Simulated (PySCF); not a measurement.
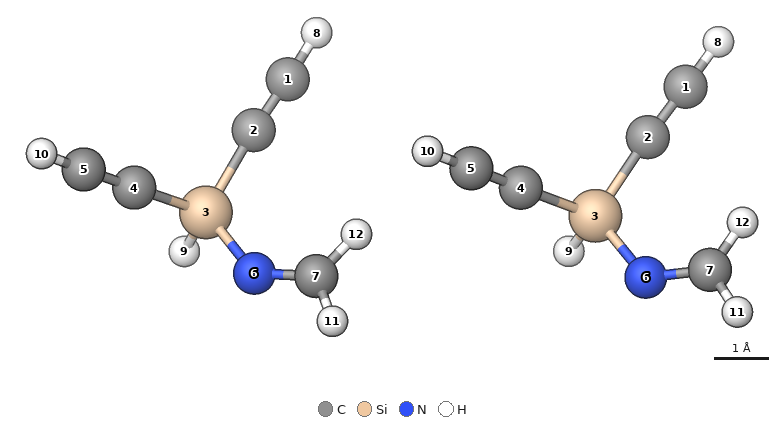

Two geometries of C5H5NSi, drawn at one scale. One is the start of a relaxation, the other its converged end. A ball-and-stick model, seen at a tilt.

The calculation used PySCF 2.14.0, density-fitted response routines, PBE0-D3(BJ)/def2-SVP geometry optimisation, gas phase. 

Q: Which one is relaxed?

A: The right one is the relaxed one. The start comes from GFN2-xTB. Its atoms were then displaced at random by about 0.01 Å. The largest moves after the best rigid fit, 0.32 Å, are those of H11 and H12. By element the largest moves are H 0.32 Å, C 0.20 Å, Si 0.11 Å, N 0.08 Å. Among the contacts that change: Si3–H9 1.436 → 1.485 Å, C1–C2 1.185 → 1.218 Å, C7–H11 1.073 → 1.106 Å, C5–H10 1.056 → 1.076 Å. Bond angles that change, for instance: Si3–N6–C7 135.4° → 125.4°, C4–Si3–N6 103.1° → 108.3°, C4–Si3–H9 115.0° → 110.0°. Over 6 geometry steps the energy falls by 4.55 kcal/mol. The run took 48 s on 1 thread of Arm Neoverse V1, with other jobs on the host.
